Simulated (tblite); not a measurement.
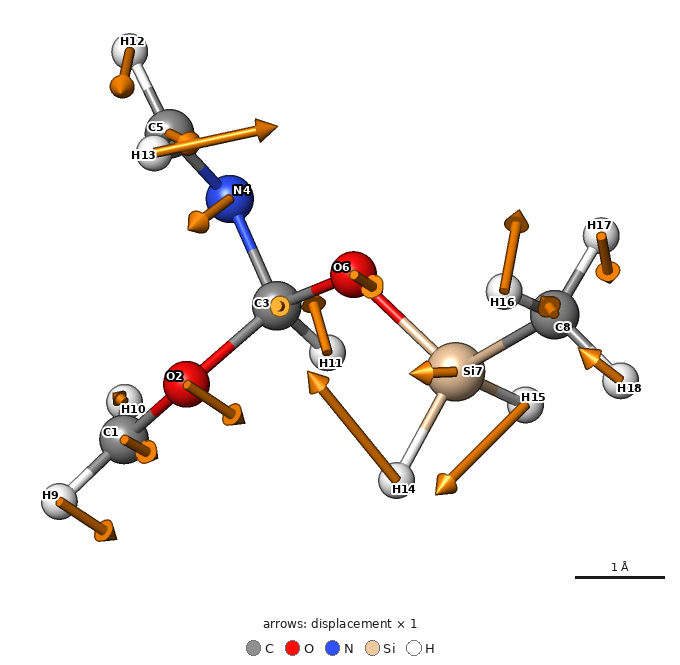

This is a relaxation of C4H10NO2Si (multiplicity 2). The starting structure is drawn; orange arrows show the displacements, at their true length. The two geometries are superimposed by the best rigid fit.

Style: ball-and-stick. Shown at a tilt.

Method: GFN2-xTB geometry optimisation, gas phase in tblite. 

**Atoms of which element are displaced furthest, and by how much?**

Hydrogen: up to 1.81 Å, against 1.04 Å for oxygen.

**Describe the change and its energy.**

The largest move after the best rigid fit is that of H15, 1.81 Å. By element the largest moves are H 1.81 Å, O 1.04 Å, N 0.93 Å, C 0.82 Å, Si 0.60 Å. Among the contacts that change: C3–N4 1.499 → 1.437 Å, C3–O6 1.421 → 1.361 Å, O2–C3 1.439 → 1.397 Å, Si7–C8 1.852 → 1.893 Å. Among the angles between lasting bonds that change: O6–Si7–C8 113.2° → 101.2°, C3–N4–C5 111.2° → 121.5°, O2–C3–N4 113.9° → 108.0°. Among other motions, groups turn about C3–O6 by about 105°, C3–N4 by about 65°. The energy falls by 12.6 kcal/mol in 179 geometry steps. Cost: 1.4 s on 1 thread of Arm Neoverse V1, on a shared host.
